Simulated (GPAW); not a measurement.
# Ir(111): dipole along the normal against field, fitted and tested on a withheld row

System: Ir(111), 7 Ir in the cell. Cell as run: a = 2.715, b = 2.715, c = 31.302 Å, angles 90.0, 90.0, 60.0°, 7 atoms. From the study “A 7-layer slab of Ir(111) in an electric field”.

Method: GPAW, PAW setups; slab in vacuum, relaxation; induced dipole against applied field (GPAW 26.7.0). Settings shared by all rows: cutoff 400 eV. The in-plane lattice was kept as typed, which isn't the functional's own and leaves some strain; spin-orbit coupling and temperature are left out.

Results; the value marked ? is withheld:

```csv
field (V/Å),dipole along the normal (e·Å)
-0.2,-0.1175
-0.1,-0.0586
-0.05,?
0,0.0005
0.05,0.0296
0.1,0.0590
0.2,0.1178
0.3,0.1767
```

Choose a law, fit it, and give the withheld dipole along the normal (field = -0.05 V/Å).

**Law.** In a weak field the induced dipole is proportional to the field, so the points should lie on a straight line whose intercept is the permanent dipole. In symbols, p = c0 + c1 F, with dipole along the normal in e·Å.

**Fit.** Least squares on 7 rows: the means are 0.05 for F and 0.0296429 for the value; the sums about the means are Sxx = 0.175 and Sxy = 0.102935. So c1 = Sxy/Sxx = 0.5882 and c0 = 0.0296429 − c1 × 0.05 = 2.3286e-4.

```csv
field (V/Å),computed,fit,computed − fit
-0.2,-0.1175,-0.11741,-0.00009
-0.1,-0.0586,-0.05859,-0.00001
0,0.0005,0.00023,0.00027
0.05,0.0296,0.02964,-0.00004
0.1,0.0590,0.05905,-0.00005
0.2,0.1178,0.11787,-0.00007
0.3,0.1767,0.17669,0.00001
```

The slope, 0.588 e Å²/V, is the response of the cell; times 14.40 eV Å it is a polarisability volume α of 8.47 Å³. Over the cell's area of 6.385 Å², 4πα/A = 16.7 Å, which in a slab model is d (1 − 1/ε).

**Prediction.** At field = -0.05 V/Å the law predicts -0.02918 e·Å. The computed value is -0.0292 e·Å, within one unit of its last digit of the prediction. The row lies between fitted rows, so this is an interpolation. The miss is of the size of the rounding of the printed values.

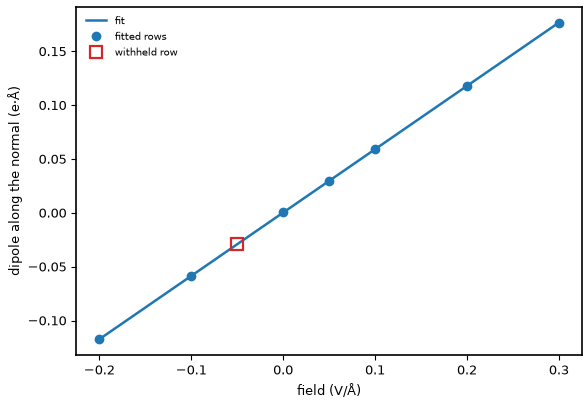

The rows, the fitted law and the withheld row.

Wall times in the study that this comes from, which may hold more runs than are used here (GPAW, whole script, PBE, Ir, 7 atoms, k-mesh 13×13, cutoff 400 eV): 8 runs, 3.2 to 19 min each, on 1 thread of Intel Xeon 6975P-C (Granite Rapids), shared host.

[Logs are printed without paths, hosts, clocks, repeated set-up lines and the standing remarks that a program may print on its own settings, such as how far it seeks lower states.]

[Hosts, paths, dates, database ids (printed as entryN), source tags and the programs' standing remarks are cut or masked in the printed files.]
